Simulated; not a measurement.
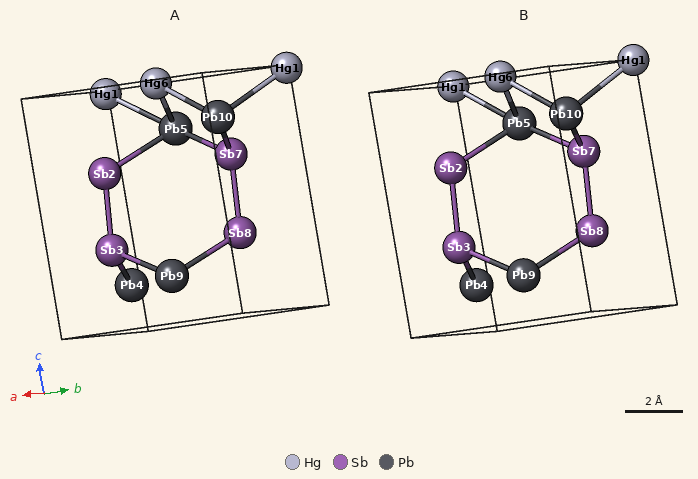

Two geometries of a crystal of HgSb2Pb2 (built on the CaGa2As2-166 type type), drawn at one scale. One is the start of a relaxation, the other its converged end. A ball-and-stick model of the cell of the calculation, reduced to other axes, seen from a free direction. Lengths and directions refer to the drawn axes.

All numbers below come from DFT, PBEsol, plane waves, PAW. Set-up: plane-wave cutoff 420 eV; k-point mesh 4 × 4 × 2; occupations fermi dirac; smearing width 0.05 eV; no spin polarisation; cell and atoms relaxed; force threshold 0.01 eV/Å; at most 120 steps.

> Which of the two is the end point?

Structure B is the relaxed one. Case: shaken. The atom that moves furthest relative to the cell is Sb7 (0.20 Å roughly along [−3 1 −1]). Largest moves by element: Sb 0.20 Å, Pb 0.17 Å, Hg 0.10 Å. Cell: a 4.833 → 4.757 Å (−1.6 %), b 8.327 → 8.239 Å (−1.0 %), c 8.888 → 9.067 Å (+2.0 %), α 81.0° → 81.3°, β 75.2° → 74.8°, γ 89.5° → 90.3°. Volume −0.8 %. Among the contacts that change: Hg1–Pb4 3.429 → 3.172 Å, Pb4–Sb8 3.255 → 3.039 Å, Pb5–Sb7 2.851 → 3.038 Å, Hg1–Pb10 3.038 → 3.207 Å. Among the angles between lasting bonds that change: Hg6–Pb10–Sb7 72.3° → 80.7°, Pb5–Sb7–Pb10 111.1° → 102.8°, Sb2–Pb5–Sb7 109.6° → 102.8°. Within 0.06 Å the space group is P1 at the start and C2/m at the end; at a tighter tolerance small leftover displacements or strains of the cell lower it. Over 5 accepted moves (6 points after the start) the energy falls by 27.9 meV per atom. The largest force component goes from 0.93 to 0.0022 eV/Å. The pressure goes from 0.18 to −0.02 GPa. At 1 point the geometry stayed and the basis and grid were re-selected for the new cell (energy shift of less than 0.05 meV per atom at most each time). The run took 78 s on 2 threads of Intel(R) Xeon(R) 6975P-C (Granite Rapids), on a shared host, peak memory 0.99 GiB.
